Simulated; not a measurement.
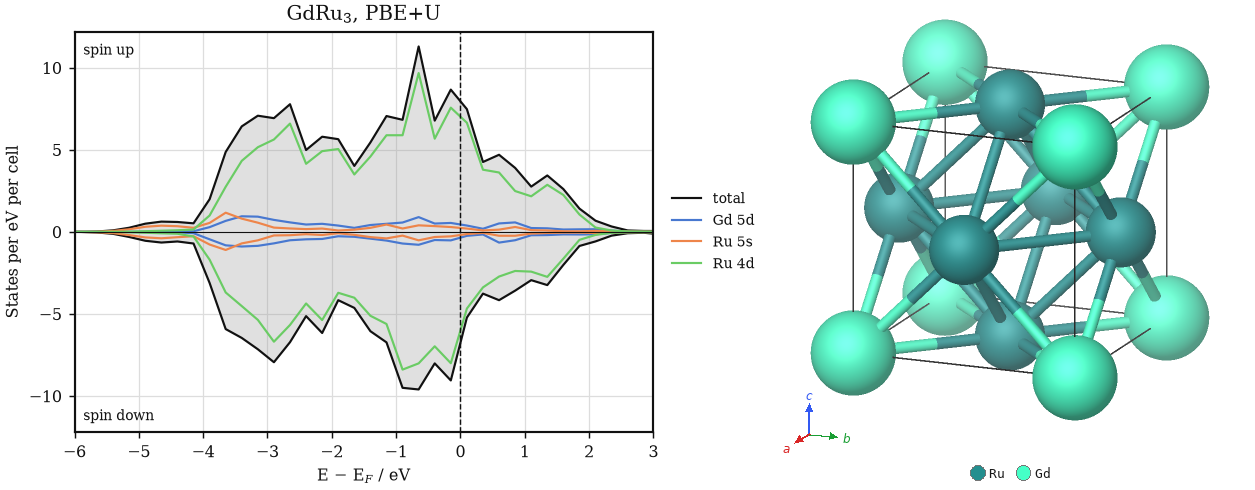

Density of states, beside the structure. Energies are counted from the Fermi level. The partial curves are projected on Löwdin-orthogonalised atomic shells. Spin-down states are drawn negative.

System: GdRu₃, space group Pm-3m, 8 atoms in the cell, a structure borrowed from another compound.

```xyz
8
Lattice="4.1052 4.1052 0.0000 4.1052 -4.1052 0.0000 0.0000 0.0000 4.1052" Properties=species:S:1:pos:R:3 pbc="T T T"
Ru    4.1052   -2.0526    2.0526
Ru    4.1052    2.0526    2.0526
Ru    2.0526    0.0000    2.0526
Ru    6.1578    0.0000    2.0526
Ru    2.0526   -2.0526    0.0000
Ru    2.0526    2.0526    0.0000
Gd    0.0000    0.0000    0.0000
Gd    4.1052    0.0000    0.0000
```

Computed with an electronic-structure code: DFT with PBE, PAW plane waves, Ueff = 6.32 eV on Gd f, spin-polarised, 3×3×5 k mesh, Methfessel-Paxton smearing of 0.027 eV.

What is the density of states at the Fermi level?

Answer. It is a metal. The density of states at the Fermi level is about 15 per eV and cell (mean within 0.25 eV), or 1.9 per atom.

How spin-polarised are the states at the Fermi level?

Answer. At the Fermi level spin up gives about 8.1 and spin down about 7.1 states per eV, a polarisation (up − down)/(up + down) of about 0.1.

Where is the centre of the Ru 4d band?

Answer. Over the range shown, the centre of the Ru 4d weight lies 1.2 eV below the Fermi level, and about 70 % of the shell is filled.

Which states dominate at the Fermi level?

Answer. By projected weight, the states within 0.3 eV of the Fermi level are Ru 4d (90 %).

This magnetic state lies 4 meV an atom above the lowest one found. The structure was built from a prototype or by substitution, so it need not be a known phase. Spin-orbit coupling is left out, which matters for Gd.

Timing: the run behind this (8 atoms in its input) took 2 min of wall time on one thread (processor not recorded). The program was a development build.
